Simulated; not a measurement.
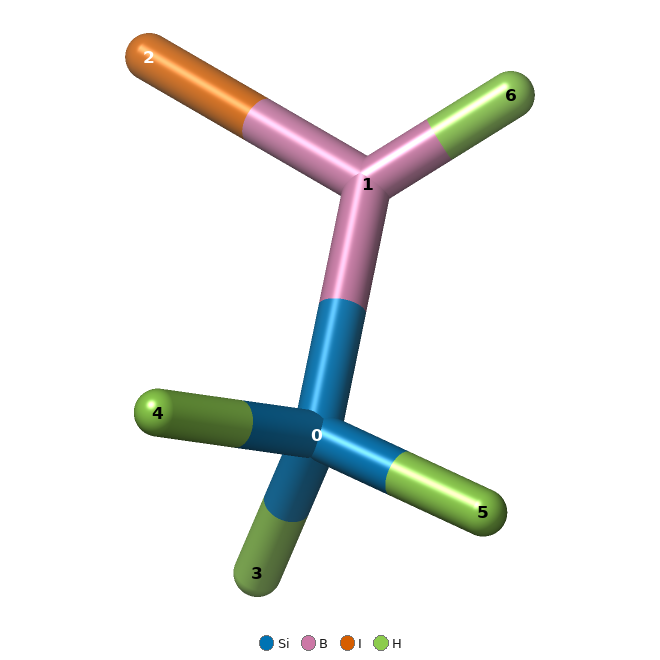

The structure as it stands in the input. Atoms are numbered from 0, in the order of the input.

Input:

```yaml
crystal:
  periodic: [false, false, false]
  atoms:
    - {symbol: Si, position_ang: [-0.704693, 0.490888, -0.213454]}
    - {symbol: B, position_ang: [0.848071, -0.530635, 0.549821]}
    - {symbol: I, position_ang: [1.991086, -1.728200, -0.756793]}
    - {symbol: H, position_ang: [-1.637749, -0.461427, -0.876121]}
    - {symbol: H, position_ang: [-0.193987, 1.436124, -1.244891]}
    - {symbol: H, position_ang: [-1.455482, 1.263636, 0.812669]}
    - {symbol: H, position_ang: [1.214155, -0.538387, 1.683068]}
basis:
  gaussian: {orbitals: def2-SVP}
hamiltonian: {xc: {name: PBE}, dispersion: d3bj}
md: {timestep: 1 fs, n_steps: 20, ensemble: nve, temperature: 500, initial_velocities: maxwell_boltzmann, seed: 450}
```

Command:

```sh
dft run in.yaml --threads 2 --pin off --events-out ev --progress --plain --max-ram 4352MiB
```

What the program printed (its end):

```
mean field -16710.60676698 eV, -614.1034718305 hartree, gradient 9.5e-6 eV, S^2 0.000000; 0 other end points of the search recorded, 0 dependent functions left out
the calculation of the forces begins
reference -16710.60679925 eV, -614.1034730162 hartree; 24, 24 occupied and 54, 54 virtual orbitals, 898 factors
md step    19: t =    19.00 fs  T =   291.0 K  F+E_penalty+E_count = -16710.76206593 eV  E_kin = 0.188081 eV  conserved = -16710.57398515 eV  (27 SCF iters, 3 dispersion substeps)
these checks for a lower state are left out or cut short: starts, cluster_reference, orbital_swaps, neighbouring_geometries, increment
898 factors; their error is unknown
mean field -16710.61524760 eV, -614.1037834876 hartree, gradient 9.8e-6 eV, S^2 0.000000; 0 other end points of the search recorded, 0 dependent functions left out
the calculation of the forces begins
reference -16710.61527988 eV, -614.1037846738 hartree; 24, 24 occupied and 54, 54 virtual orbitals, 898 factors
898 factors; their error is unknown
mean field -16710.61524760 eV, -614.1037834876 hartree, gradient 9.8e-6 eV, S^2 0.000000; 1 other end points of the search recorded, 0 dependent functions left out
the calculation of the forces begins
reference -16710.61527988 eV, -614.1037846738 hartree; 24, 24 occupied and 54, 54 virtual orbitals, 898 factors
md step    20: t =    20.00 fs  T =   303.3 K  F+E_penalty+E_count = -16710.77049572 eV  E_kin = 0.196004 eV  conserved = -16710.57449169 eV  (25 SCF iters, 3 dispersion substeps)
Total energy: -16710.77052800 eV, -614.1094899368 hartree
Atom 0 at    -0.661603     0.465421    -0.234008 Å, force     0.774668    -0.067732    -0.077030 eV/Å
Atom 1 at     0.851122    -0.543877     0.721094 Å, force    -0.107035    -0.420242    -0.185870 eV/Å
Atom 2 at     1.981083    -1.716948    -0.765607 Å, force    -0.286662     0.435348     0.726289 eV/Å
Atom 3 at    -1.574072    -0.643008    -0.618385 Å, force    -0.311867    -0.291355    -0.132820 eV/Å
Atom 4 at    -0.066276     1.027804    -1.503098 Å, force    -0.109435     0.030699     0.048798 eV/Å
Atom 5 at    -1.490388     1.519459     0.421304 Å, force     0.008500     0.139180     0.288736 eV/Å
Atom 6 at     1.083730    -0.769361     1.920474 Å, force     0.031831     0.174102    -0.668102 eV/Å
Dipole moment:    -0.007867     0.035291     0.080611 e Å
```

The run converged.

Run time: the run behind this (7 atoms in its input) took 19 s of wall time on 2 threads of Arm Neoverse V2. The host was shared, so the time is rough. The program was a development build.
